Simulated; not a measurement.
# Se on Al(110), shortbridge start, 2x2 cell: photoemission fingerprints, part 4 of 5

Wanted: core-level shifts and unfolded surface bands for Se on Al(110), shortbridge start, 2x2 cell.

DFT, PBE, plane-wave PAW, default files, scalar-relativistic.

So far, work function, upper face (eV): step 2 (the clean face) 3.95; step 3 (relaxing the atoms) 4.61.

## (4) Bands by layer (continued)

Sums over each group's atoms; left-over states aren't shared out by site. Site centres, by row:

```tsv
group	element	shell	occupied states	centre of occupied part (eV)	centre up to the window's top (eV)
adsorbate	Se	4s	1.758	-11.9	-11.32
adsorbate	Se	4p	4.513	-2.786	-2.103
layer 1	Al	3s	4.019	-4.811	-2.657
layer 1	Al	3p	7.317	-3.843	-1.218
layer 2	Al	3s	3.737	-4.887	-2.515
layer 2	Al	3p	8.239	-4.176	-2.017
layer 3	Al	3s	3.618	-4.971	-2.448
layer 3	Al	3p	8.162	-4.364	-2.134
other layers	Al	3s	8.284	-4.502	-2.565
other layers	Al	3p	15.34	-3.7	-1.236
```

Broadened DOS, unweighted empty DOS against E, zero at the Fermi level; read off at these points:

```tsv
E (eV)	broadened DOS, unweighted empty DOS (states/eV/cell)
-0.50	0.111
0.00	4.56
0.50	9.49
1.00	11.2
1.50	11.2
1.58	11.2
2.00	10.5
2.50	10.3
3.00	11.6
```

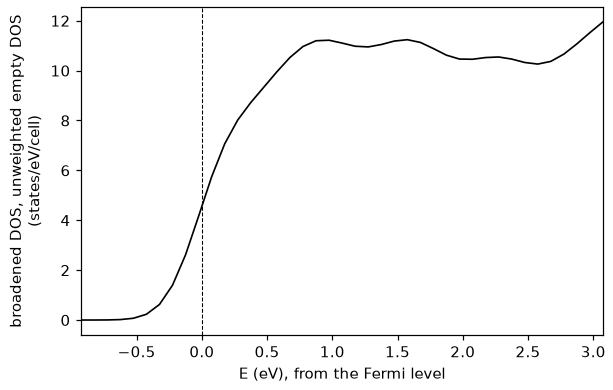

Broadened DOS, unweighted empty DOS against E.

The spectra weight each projected shell by its atomic cross section (Dirac–Hartree–Slater) and angular factor, for unpolarised light with the analyser at 90° from the beam. Broadening, on top of any smearing of the DOS itself: a Gaussian of 0.35 eV and a Lorentzian of 0.05 eV plus 0 times the binding energy (full widths), Fermi edge at 20 K. Each atom is damped by exp[−depth/(λ cos θ)], θ = 60° from the normal, λ from the universal curve. Curves are cut 10 eV under the photon energy, above any shell that the free atom's threshold puts out of reach, or at the lower edge of the window: 11.2 eV at 21.2 eV, 14.8 eV at 60 eV, 14.8 eV at 100 eV, 14.8 eV at 1486.7 eV and 14.8 eV at 9251.7 eV. Dipole terms alone, which is rough above 3 keV; no background, satellites or final-state effects.

How the area divides among the shells (%):

```tsv
shell	21.2 eV	60 eV	100 eV	1486.7 eV	9251.7 eV
Se 4s	0.0	13.7	15.1	18.9	38.8
Se 4p	81.8	11.7	11.6	29.0	16.7
Al 3s	11.6	31.3	30.7	43.8	43.2
Al 3p	6.6	43.3	42.6	8.2	1.3
```

Regions along c: top from 12.6 to 19.0 Å, middle from 10.0 to 12.6 Å, bottom from 3.5 to 10.0 Å.

States with weight above 0.08 nearest the zero at X of the zone, within the window kept, -8.0 to 4.0 eV (levels that the program groups as degenerate share a row):

```tsv
E (eV)	weight, total	weight, top	weight, middle	weight, bottom
-2.42	0.17	0.05	0.04	0.09
-2.17	0.54	0.15	0.11	0.28
-1.91	0.36	0.23	0.05	0.08
-1.25	0.20	0.07	0.04	0.09
0.20	0.32	0.07	0.09	0.16
0.28	0.75	0.18	0.17	0.40
0.79	0.11	0.03	0.03	0.05
0.83	0.13	0.03	0.03	0.07
1.00	0.46	0.14	0.11	0.21
1.95	0.11	0.04	0.02	0.05
```

States with weight above 0.08 nearest the zero at Γ of the zone, within the window kept, -8.0 to 4.0 eV (levels that the program groups as degenerate share a row):

```tsv
E (eV)	weight, total	weight, top	weight, middle	weight, bottom
-1.91	0.25	0.15	0.03	0.07
-1.26	0.09	0.04	0.01	0.04
-1.25	0.32	0.09	0.09	0.14
-0.99	0.86	0.06	0.47	0.34
-0.72	0.88	0.15	0.28	0.46
-0.72	0.63	0.15	0.18	0.30
0.20	0.29	0.11	0.05	0.14
0.79	0.88	0.17	0.27	0.44
1.72	0.47	0.12	0.14	0.21
1.91	0.48	0.12	0.14	0.22
```

States with weight above 0.08 nearest the zero at Y of the zone, within the window kept, -8.0 to 4.0 eV (levels that the program groups as degenerate share a row):

```tsv
E (eV)	weight, total	weight, top	weight, middle	weight, bottom
-1.91	0.10	0.10	0.00	0.00
-1.25	0.12	0.04	0.04	0.05
-1.20	0.87	0.15	0.22	0.49
0.20	0.17	0.06	0.04	0.06
0.49	0.31	0.12	0.04	0.14
1.00	0.44	0.14	0.10	0.19
1.10	0.55	0.16	0.11	0.28
1.68	1.00	0.09	0.54	0.37
1.72	0.52	0.04	0.30	0.18
1.91	0.48	0.02	0.25	0.21
```

States with weight above 0.08 nearest the zero at S of the zone, within the window kept, -8.0 to 4.0 eV (levels that the program groups as degenerate share a row):

```tsv
E (eV)	weight, total	weight, top	weight, middle	weight, bottom
-1.25	0.36	0.09	0.10	0.17
-1.20	0.11	0.07	0.02	0.01
-0.99	0.13	0.03	0.04	0.06
-0.72	0.35	0.11	0.09	0.15
0.20	0.22	0.06	0.07	0.09
0.28	0.19	0.07	0.04	0.08
0.49	0.69	0.19	0.13	0.36
0.83	0.82	0.21	0.24	0.36
0.87	1.00	0.27	0.30	0.43
1.10	0.43	0.07	0.06	0.30
```

The largest force component on a free atom is 0.044 eV/Å, a little over the usual target of 0.03 eV/Å. At the Fermi level the DOS is 10.01 states/eV a cell, and on the broadened curves Al 3p holds 61 % of the total there.

## (5) Core levels by total-energy differences

XPS shifts tell sites apart. Each chosen atom gets a core hole in a self-consistent pass of its own.

input.yaml reads:

```yaml
crystal:
  lattice:
    - [8.08, 0.0, 0.0]
    - [0.0, 5.713422792, 0.0]
    - [0.0, 0.0, 22.563422792]
  atoms:
    - { symbol: Se_h, position: [0.0009550684, 0.25, 0.6666160745] }
    - { symbol: Al_h, position: [-5.84473e-05, -0.0136506649, 0.584677095] }
    - { symbol: Al, position: [0.499930141, 0.0015302286, 0.5810651512] }
    - { symbol: Al, position: [-5.84473e-05, 0.5136506649, 0.584677095] }
    - { symbol: Al_h, position: [0.499930141, 0.4984697714, 0.5810651512] }
    - { symbol: Al, position: [0.247481642, 0.25, 0.5213942333] }
    - { symbol: Al, position: [0.7525182313, 0.25, 0.5214278964] }
    - { symbol: Al, position: [0.2488916602, 0.75, 0.5244078412] }
    - { symbol: Al, position: [0.7510025942, 0.75, 0.5244175782] }
    - { symbol: Al_h, position: [0.0, 0.0, 0.459004447] }
    - { symbol: Al, position: [0.5, 0.0, 0.459004447] }
    - { symbol: Al, position: [0.0, 0.5, 0.459004447] }
    - { symbol: Al, position: [0.5, 0.5, 0.459004447] }
    - { symbol: Al, position: [0.25, 0.25, 0.395700412] }
    - { symbol: Al, position: [0.75, 0.25, 0.395700412] }
    - { symbol: Al, position: [0.25, 0.75, 0.395700412] }
    - { symbol: Al, position: [0.75, 0.75, 0.395700412] }
    - { symbol: Al, position: [0.0, 0.0, 0.332396377] }
    - { symbol: Al, position: [0.5, 0.0, 0.332396377] }
    - { symbol: Al, position: [0.0, 0.5, 0.332396377] }
    - { symbol: Al, position: [0.5, 0.5, 0.332396377] }
kpoints:
  mp_grid: { grid: [6, 8, 1] }
scf:
  occupations: { method: fermi_dirac, width: 0.05 }
  n_extra_bands: 16
hamiltonian:
  xc: pbe
  pseudopotentials: { kind: paw }
output:
  forces: true
  write_potential: true
  volumetric_format: []
  core_levels:
    shells: { Se_h: "3d", Al_h: "2p" }
    counted_from: fermi_level
    add_spin: false
efield:
  axis: 3
  dipole_correction: true
```

Command:

```
dft run input.yaml --threads 4 --pin off --max-ram 12288MiB --backend cpu --events-out ev --progress --plain --runs-dir out
```

Numbers of over 12 decimals in the logs are rounded to 6 here.

The log of the run:

```text
[...]
Crystal: 21 atoms, lattice volume = 1041.628 Å³
Basis set: ecut = 420 eV, 20471 PW (Γ), exchange–correlation on 120×80×320 points (8 copies of the dense FFT grid, shifted against one another)
Bands: 54, of which v1, the nominal top of the filled ones, is band 38 counted from 1 (37 counted from 0)
Symmetry: 1 space group operations
[...]
k-points: 26 of 48 (time reversal used)
[...]
SCF iter   1: F=—  HF=-16215.168790 eV  |F-HF|=—  |Δ(HF+E_count)|=         —  Δρ=1.59e-3  dr2=3.17e-1  ethr=1.77e-3  p=-0.193 e·Å  D=-3.36e-2 V/Å  ΔV_dip=0.76 eV  dr2_dipole=1.16e-1  V_vac-E_F(+/−)=4.72/3.96 eV  ⟨swp⟩=9.4  Hψ=8077  notcnv=0  defer=12
[...]
SCF iter   7: F=-16215.151889 eV  HF=-16215.151889 eV  |F-HF|=5.17e-8  |Δ(HF+E_count)|=   2.49e-7  Δρ=1.10e-6  dr2=2.61e-8  ethr=1.32e-10  p=-0.163 e·Å  D=-2.82e-2 V/Å  ΔV_dip=0.64 eV  dr2_dipole=8.46e-10  V_vac-E_F(+/−)=4.63/4.00 eV  ⟨swp⟩=27.0  Hψ=13271  notcnv=0
SCF 1 converged in 7 iterations: F = -16215.151889 eV  dr2 = 2.61e-8
[...]
── core hole 1/4: 3d of Se_h 0 ──
── 3d of Se_h 0: 53.434 eV over the cell without the hole, in 9 iterations ──
── core hole 2/4: 2p of Al_h 1 ──
── 2p of Al_h 1: 73.131 eV over the cell without the hole, in 9 iterations ──
── core hole 3/4: 2p of Al_h 4 ──
── 2p of Al_h 4: 72.896 eV over the cell without the hole, in 9 iterations ──
── core hole 4/4: 2p of Al_h 9 ──
── 2p of Al_h 9: 72.927 eV over the cell without the hole, in 9 iterations ──
SCF converged after 7 iterations
Free energy (F): -16215.151889 eV
[...]
Internal energy: -16215.068380 eV  (E = F + TS)
E sigma→0 (E₀):  -16215.110135 eV
Entropy (-TS):   -0.083510 eV (-3.977 meV/atom)
Fermi energy:    -0.072249 eV
Dipole field:    D = -0.028224 V/Å  (p = -0.162468 e·Å, saw-weighted, corrected)
Work function:   Φ+ = 4.6333 eV   Φ− = 3.9964 eV
[...]
--- Forces (eV/Å), atoms counted from 1 ---
  atom   1  Se_h    -0.00219103    -0.00000003    -0.02408524
  atom   2  Al_h     0.00092422    -0.02479559    -0.04352694
  atom   3  Al       0.00011036     0.03113625    -0.00546335
  atom   4  Al       0.00092427     0.02479560    -0.04352700
  atom   5  Al_h     0.00011037    -0.03113625    -0.00546329
  atom   6  Al       0.02977564     0.00000004    -0.03210600
  atom   7  Al      -0.03006897    -0.00000005    -0.03234545
  atom   8  Al       0.02966995    -0.00000004    -0.03875221
  atom   9  Al      -0.02966840     0.00000005    -0.03876226
  atom  10  Al_h    -0.00030267    -0.05710514    -0.03175209
  atom  11  Al       0.00032358    -0.05728336    -0.19281238
  atom  12  Al      -0.00030254     0.05710514    -0.03175202
  atom  13  Al       0.00032349     0.05728337    -0.19281243
  atom  14  Al       0.00203802     0.00000006    -0.08762019
  atom  15  Al      -0.00161066    -0.00000007    -0.08675714
  atom  16  Al       0.01581450    -0.00000005    -0.11205626
  atom  17  Al      -0.01594512     0.00000007    -0.11189499
  atom  18  Al      -0.00011030    -0.04479434     0.26262039
  atom  19  Al       0.00014776     0.05058882     0.29311257
  atom  20  Al      -0.00011023     0.04479436     0.26262038
  atom  21  Al       0.00014773    -0.05058884     0.29311259
  max |Σ_I F_I| component: 2.33e-5 eV/Å
--- Band table (eV; the first three rows and the last of 26) ---
  k-point 0: bands = [... 34 lower, -1.2737, -1.0591, -0.7967, -0.7929, 0.1238, 0.2072, 0.4174, 0.7212, ... 12 higher]
  k-point 1: bands = [... 34 lower, -0.8631, -0.7986, -0.6863, -0.6293, -0.2506, -0.0138, 0.3478, 0.3771, ... 12 higher]
  k-point 2: bands = [... 34 lower, -0.7888, -0.5467, -0.5416, -0.4786, -0.1406, 0.2149, 0.3684, 0.6119, ... 12 higher]
  k-point 25: bands = [... 34 lower, -0.5920, -0.5489, -0.2229, -0.1702, -0.0800, 0.0062, 0.6648, 1.2326, ... 12 higher]
--- Core levels from the Fermi level (as output.core_levels.counted_from types it; a hole's nearest image at 5.7 Å) ---
  the holes have no spin, as output.core_levels.add_spin types it
  atom         alike  shell      binding/eV   shift/eV difference/eV images/eV   SCF
  Se_h 0           1     3d          53.434     +0.000        53.434         –     9
  Al_h 1           1     2p          73.131     +0.000        73.131         –     9
  Al_h 4           1     2p          72.896     -0.235        72.896         –     9
  Al_h 9           1     2p          72.927     -0.204        72.927         –     9
  the dataset of Se_h with a 3d hole: scattering error 0.004 eV; free atom: scalar-relativistic, large and small components
  the two lines of Se_h's 3d: 3d3/2 +0.507 eV and 3d5/2 -0.338 eV off its levels, 2 : 3 in strength
  the dataset of Al_h with a 2p hole: scattering error 0.001 eV (0.004 eV in the local channel); free atom: scalar-relativistic, large and small components
  the two lines of Al_h's 2p: 2p1/2 +0.276 eV and 2p3/2 -0.138 eV off its levels, 1 : 2 in strength
```

Run time: 2.6 min. Hardware: 4 threads of Intel Xeon Platinum 8488C (Sapphire Rapids), shared host; peak memory 2.5 GiB; 10 min of CPU time.

Numbers from this step:

```
Fermi energy        : -0.07225 eV
symmetry operations : 1
```

Levels are total-energy differences with one electron taken from the core. The electron goes to the Fermi level, so the difference is a binding energy from E_F. The hole's nearest image is 5.7 Å away, and the holes carry no spin, so absolute levels are rough.

```tsv
atom	region	shell	level (eV)	shift (eV)	potential at nucleus, shift (V)	j lines (eV)	doubts
Se1	adsorbate	3d	53.43	-	+0.00	53.94 / 53.10	-
Al2	layer 1	2p	73.13	+0.20	+0.17	73.41 / 72.99	-
Al5	layer 1	2p	72.90	-0.03	+0.08	73.17 / 72.76	-
Al10	layer 3	2p	72.93	+0.00	+0.00	73.20 / 72.79	-
```

Levels of p, d and f shells are means over their two j lines, weighted by degeneracy; the splitting comes from the atom's own solve. Shifts count from the last listed atom of each element. A higher potential at the nucleus binds core electrons more tightly, so that column is a rough initial-state shift.

The Al 2p lines of the listed atoms alone (other atoms of the cell aren't counted), as Gaussians 0.3 eV wide, no depth weighting. Table of intensity by Al 2p level; read off at these points:

```tsv
Al 2p level (eV)	intensity (%)
72.2	0.00417
72.4	1.29
72.6	35.6
72.8	99.8
73.0	77.3
73.2	61.4
73.4	33.3
73.6	7.28
73.8	0.194
74.0	4.6e-4
```

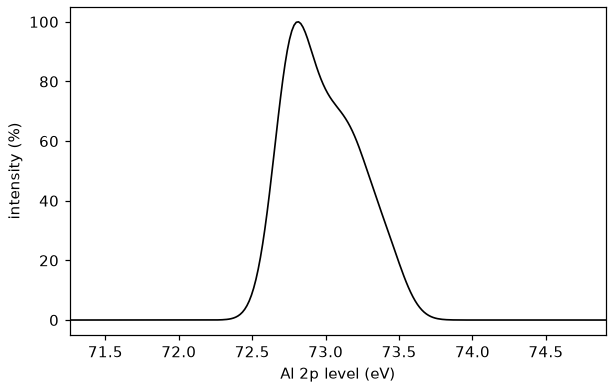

Intensity, plotted against Al 2p level.

(Continued in part 5 of 5.)

[Logs are printed without paths, hosts, clocks, repeated set-up lines and the standing remarks that a program may print on its own settings, such as how far it seeks lower states.]

[Hosts, paths, dates, database ids (printed as entryN), source tags and the programs' standing remarks are cut or masked in the printed files.]

[Maps of the electrostatic potential energy from the program leave out the sawtooth potential of an applied field or a dipole correction, so their vacuum need not be flat; work functions include it.]
